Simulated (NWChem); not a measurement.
## Single-point calculation, with input and output: BHF$_{2}$

System: BHF$_{2}$.
Method: M06-2X/3-21G, RKS (NWChem 7.3.0).

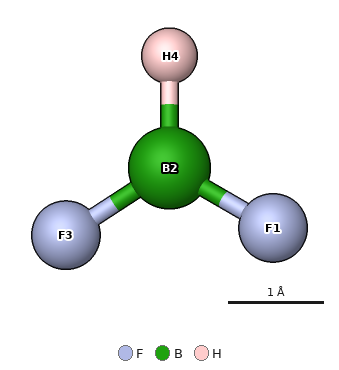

**Figure 1.** The structure as given in the input (ball-and-stick view, seen at a tilt; atoms are numbered from 1 in the order of the input). Bond lengths as drawn: B–F 1.31 Å and B–H 1.19 Å.

Input:
```
START a
TITLE "BF2H M06-2X"
memory total 2200 mb
charge 0
GEOMETRY units angstrom noautosym nocenter noautoz
   F     2.397370    2.116060   -1.716360
   B     1.703510    2.724630   -2.650640
   F     0.994490    3.775540   -2.308200
   H     1.717030    2.334560   -3.776180
END
BASIS spherical bse
   F library 3-21G
   B library 3-21G
   H library 3-21G
END
DFT
   xc m06-2x
   mult 1
   grid fine
   convergence energy 1e-08
   iterations 100
   mulliken
   print low
END
TASK dft energy
```

Command:
```bash
nwchem a.nw > a.out
```

Log:
```
Northwest Computational Chemistry Package (NWChem) 7.3.0
             --------------------------------------------------------

           Job information
           ---------------

    nwchem branch   = 7.3.0
    use scalapack   = T
    input           = a.nw
    prefix          = a.
    data base       = ./a.db
    status          = startup
    nproc           =        1

           Memory information
           ------------------

    heap     =     72089596 doubles =      550.0 Mbytes
    stack    =     72089601 doubles =      550.0 Mbytes
    global   =    144179200 doubles =     1100.0 Mbytes (distinct from heap & stack)
    total    =    288358397 doubles =     2200.0 Mbytes
    verify   = yes
    hardfail = no

           Directory information
           ---------------------

  0 permanent = .
  0 scratch   = .

                                NWChem Input Module
                                -------------------

                                    BF2H M06-2X
                                    -----------

 Scaling coordinates for geometry "geometry" by  1.889725989
 (inverse scale =  0.529177249)

                             Geometry "geometry" -> ""
                             -------------------------

 Output coordinates in angstroms (scale by  1.889725989 to convert to a.u.)

  No.       Tag          Charge          X              Y              Z
 ---- ---------------- ---------- -------------- -------------- --------------
    1 F                    9.0000     2.39737000     2.11606000    -1.71636000
    2 B                    5.0000     1.70351000     2.72463000    -2.65064000
    3 F                    9.0000     0.99449000     3.77554000    -2.30820000
    4 H                    1.0000     1.71703000     2.33456000    -3.77618000

      Atomic Mass
      -----------

      F                 18.998400
      B                 11.009310
      H                  1.007825

 Effective nuclear repulsion energy (a.u.)      61.8887036012

            Nuclear Dipole moment (a.u.)
            ----------------------------
        X                 Y               Z
 ---------------- ---------------- ----------------
    77.0277257328   130.3572860141  -100.6287025768

            XYZ format geometry
            -------------------
     4
 geometry
 F                     2.39737000     2.11606000    -1.71636000
 B                     1.70351000     2.72463000    -2.65064000
 F                     0.99449000     3.77554000    -2.30820000
 H                     1.71703000     2.33456000    -3.77618000

 ==============================================================================
                                internuclear distances
 ------------------------------------------------------------------------------
       center one      |      center two      | atomic units |  angstroms
 ------------------------------------------------------------------------------
    2 B                |   1 F                |     2.48172  |     1.31327
    3 F                |   2 B                |     2.48151  |     1.31316
    4 H                |   2 B                |     2.25122  |     1.19129
 ------------------------------------------------------------------------------
                         number of included internuclear distances:          3
 ==============================================================================

 ==============================================================================
                                 internuclear angles
 ------------------------------------------------------------------------------
        center 1       |       center 2       |       center 3       |  degrees
 ------------------------------------------------------------------------------
    1 F                |   2 B                |   3 F                |   118.07
    1 F                |   2 B                |   4 H                |   120.96
    3 F                |   2 B                |   4 H                |   120.97
 ------------------------------------------------------------------------------
                            number of included internuclear angles:          3
 ==============================================================================

                      Basis "ao basis" -> "" (spherical)
                      -----
  [basis functions not shown]

 Summary of "ao basis" -> "" (spherical)
 ------------------------------------------------------------------------------
       Tag                 Description            Shells   Functions and Types
 ---------------- ------------------------------  ------  ---------------------
 F                           3-21G                   5        9   3s2p
 B                           3-21G                   5        9   3s2p
 H                           3-21G                   2        2   2s

                                 NWChem DFT Module
                                 -----------------

                                    BF2H M06-2X

  Caching 1-el integrals
   Time after variat. SCF:      0.0

     ---------------------------------------------
      Total Density - Mulliken Population Analysis
     ---------------------------------------------

    Atom       Charge   Shell Charges
 -----------   ------   -------------------------------------------------------
    1 F    9     9.50   1.98  0.45  2.59  1.49  2.98
    2 B    5     3.94   1.99  0.41  0.76  0.47  0.32
    3 F    9     9.50   1.98  0.45  2.59  1.49  2.98
    4 H    1     1.06   0.43  0.63
   Time prior to 1st pass:      0.0

           Memory utilization after 1st SCF pass:
           Heap Space remaining (MW):       37.81            37808532
          Stack Space remaining (MW):       72.09            72089276

   convergence    iter        energy       DeltaE   RMS-Dens  Diis-err    time
 ---------------- ----- ----------------- --------- --------- ---------  ------
 d= 0,ls=0.0,diis     1   -223.8669463531 -2.86D+02  2.85D-02  5.42D-01     0.1
 d= 0,ls=0.0,diis     2   -223.8958310791 -2.89D-02  1.05D-02  6.28D-01     0.2
 d= 0,ls=0.0,diis     3   -223.9409888074 -4.52D-02  1.06D-03  1.55D-03     0.3
 d= 0,ls=0.0,diis     4   -223.9412060368 -2.17D-04  2.67D-04  6.11D-05     0.4
 d= 0,ls=0.0,diis     5   -223.9412183905 -1.24D-05  4.20D-05  1.33D-06     0.4
 d= 0,ls=0.0,diis     6   -223.9412186962 -3.06D-07  8.73D-06  3.54D-08     0.5
 d= 0,ls=0.0,diis     7   -223.9412187043 -8.17D-09  1.40D-06  2.05D-09     0.6

         Total DFT energy =     -223.941218704346
      One electron energy =     -433.350073787541
           Coulomb energy =      172.767682702031
    Exchange-Corr. energy =      -25.247531220053
 Nuclear repulsion energy =       61.888703601217

 Numeric. integr. density =       23.999999742359

     Total iterative time =      0.6s

     ---------------------------------------------
      Total Density - Mulliken Population Analysis
     ---------------------------------------------

    Atom       Charge   Shell Charges
 -----------   ------   -------------------------------------------------------
    1 F    9     9.28   1.98  0.45  2.46  1.51  2.87
    2 B    5     4.38   1.99  0.44  1.17  0.35  0.44
    3 F    9     9.28   1.98  0.45  2.46  1.51  2.87
    4 H    1     1.06   0.46  0.59

     -------------------------------------------
      Total Density - Lowdin Population Analysis
     -------------------------------------------

    Atom       Charge   Shell Charges
 -----------   ------   -------------------------------------------------------
    1 F    9     9.07   1.98  0.61  2.45  1.14  2.89
    2 B    5     4.82   1.97  0.43  1.17  0.45  0.80
    3 F    9     9.07   1.98  0.61  2.45  1.14  2.89
    4 H    1     1.04   0.47  0.58

 Task  times  cpu:        0.6s     wall:        0.6s
 Total times  cpu:        0.6s     wall:        0.6s
```

Summary:

| quantity | value |
| --- | --- |
| outcome | converged |
| total energy | −223.941219 hartree |
| hardware | 1 thread of AMD EPYC (Zen 5), 16 GiB of memory available, shared host |
| wall time | 1.1 s |
| peak memory | 0.11 GiB |
